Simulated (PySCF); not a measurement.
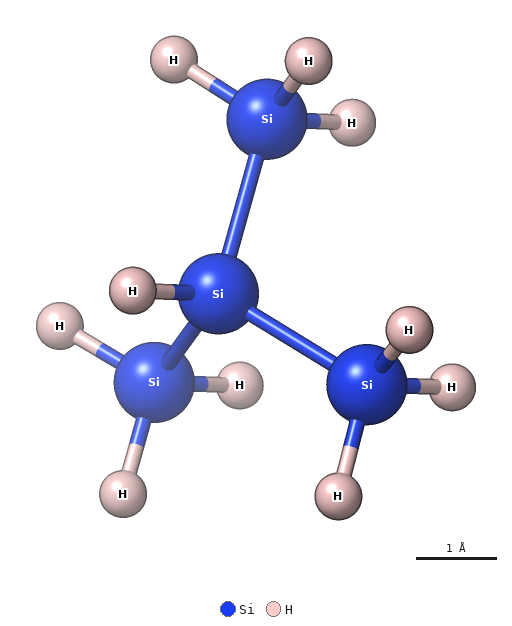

Fig. 1: The structure (ball-and-stick view, seen at a tilt). Bond lengths as drawn: H–Si 1.49 Å and Si–Si 2.34 Å.

## Si₄H₁₀: single-point calculation

System: Si₄H₁₀, SMILES [SiH3][SiH]([SiH3])[SiH3].
Method: r2SCAN/6-31G*, RKS (PySCF 2.14.0).

The geometry comes from this level: PBE0-D4/def2-TZVP.

Input file (input.py):
```python
from pyscf import gto, dft

molecule = gto.M(
    atom='''
Si  -1.586600   0.449770  -1.468220
Si  -0.437700  -0.033320   0.509060
Si   1.124000   1.651140   0.941090
Si   0.660040  -2.085920   0.297480
H   -2.588800  -0.607930  -1.768740
H   -2.287510   1.758070  -1.365710
H   -0.615640   0.517850  -2.593590
H   -1.409520  -0.107160   1.639330
H    2.091010   1.722300  -0.187470
H    1.875310   1.366450   2.193260
H    0.452630   2.971990   1.075490
H    1.404530  -2.417500   1.542160
H    1.628750  -2.008150  -0.829180
H   -0.310500  -3.177580   0.015050
''',
    max_memory=1860,
    verbose=3,
    basis='6-31g*',
    spin=0,
    charge=0,
)

mf = dft.RKS(molecule)
mf.xc = 'r2scan'
mf.grids.level = 5
mf.conv_tol = 1e-10
mf.kernel()
if not mf.converged:
    mf = mf.newton().run(mf.mo_coeff, mf.mo_occ)

energy = mf.e_tot
print('Final energy', energy)
```

Run on 1 thread of AMD EPYC (Zen 3), 189 GiB of memory available, shared host.

Launch command:
```bash
OMP_NUM_THREADS=1 python input.py
```

Log:
```
converged SCF energy = -1163.77709913299
Final energy -1163.7770991329949
```

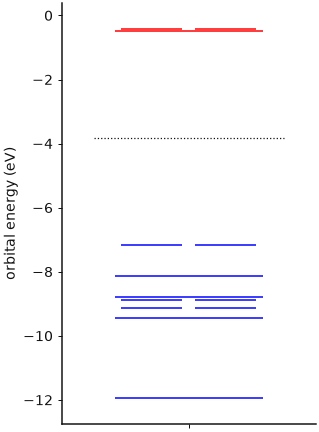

Fig. 2: Orbital energies near the frontier; the dotted line parts filled from empty levels, and levels within 0.02 eV of each other stand side by side. Highest filled −7.18 eV, lowest empty −0.47 eV, 6.71 eV apart.

Key numbers:

- outcome: converged
- total energy: −1163.777099 hartree
- basis functions: 92
- HOMO: −7.18 eV
- LUMO: −0.47 eV
- dipole moment: 0.09 D
- wall time: 78 s
- peak memory: 0.49 GiB
